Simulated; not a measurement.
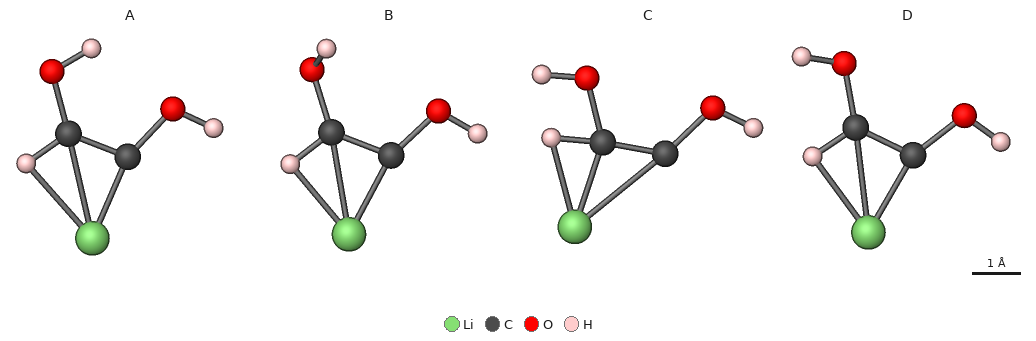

4 geometries from one relaxation of C₂H₃LiO₂, in shuffled order. A ball-and-stick model, seen face on.

The run was meant to prepare an end point of a later path (hydrogen shift) calculation, from a guessed geometry; whether the relaxed structure still is that end point isn't judged here.

All numbers below come from an electronic-structure code, RKS BHLYP/6-31G*. (no spin polarisation; force threshold 0.02 eV/Å; at most 50 steps)

Order the frames from highest to lowest energy.

Answer. C, D, B, A. They are steps 0, 7, 18, 28, at +102.7 kcal/mol, +7.76 kcal/mol, +4.92 kcal/mol relative to the last. The atom that moves furthest after the best rigid fit is an H atom (1.53 Å). By element the largest moves are H 1.53 Å, Li 0.79 Å, O 0.46 Å, C 0.42 Å. Among the contacts that change: C–Li 2.447 → 1.877 Å, C–Li 1.881 → 2.279 Å, H–Li 1.954 → 2.124 Å, C–O 1.405 → 1.367 Å. Among the angles between lasting bonds that change: C–C–H 174.3° → 123.3°, Li–C–C 97.4° → 55.4°, O–C–H 70.8° → 110.2°. After 24 accepted moves (28 points after the start) the energy has fallen by 102.7 kcal/mol. Largest force component: 5 eV/Å at the start, 0.018 eV/Å at the end. The line search rejected the trial steps at points 4, 10, 12, 23 of the run, counted from 0.

Run time: the BHLYP/6-31G* relaxation behind this (8 atoms in its input) took 1.9 min on one thread of Intel Xeon at 2.7 GHz, with a peak memory of 0.16 GiB. Launch command: `dft run input.yaml --threads 1 --pin off --max-ram 2048MiB --backend cpu --events-out ev --progress --plain --runs-dir out`. The host was shared, and the program was a development build.
